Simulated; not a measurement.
# 1T-BiSI bilayer: how its atoms lie

1T-BiSI bilayer; a = 4.059 Å in the plane. The picture shows the structure after relaxing cell and atoms with PBEsol with D3(BJ) dispersion.

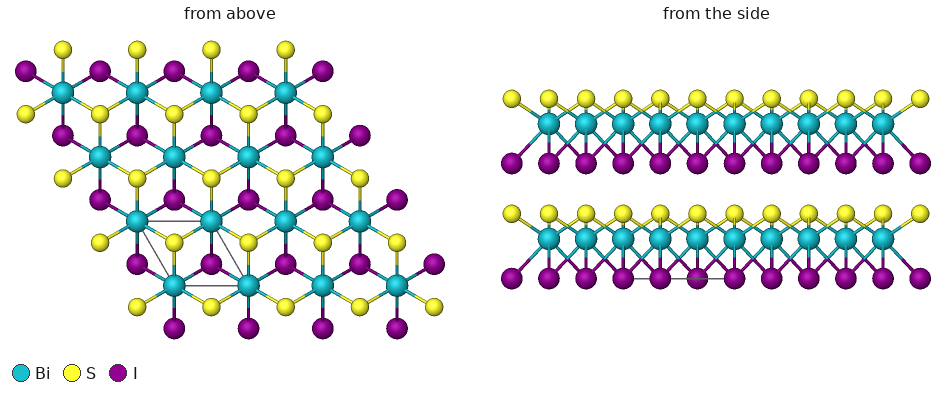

Two layers lie on one another. The gap between them, from the highest nuclei of one to the lowest of the next, measures 2.75 Å, and no bonds cross it. The closest atoms on its two sides are 3.61 Å apart. Around each Bi lie three S and three I, at the corners of a distorted octahedron, 2.71–3.19 Å away. Seen from above, the upper and lower neighbours of Bi show at different places, turned by about 60°, which tells the octahedron from a prism.

The run (cell relaxation, PBEsol-D3(BJ), BiSI, 6 atoms, k-mesh 12×12×1, cutoff 420 eV) took 67 s on 4 threads of Intel Xeon 6975P-C (Granite Rapids), shared host.
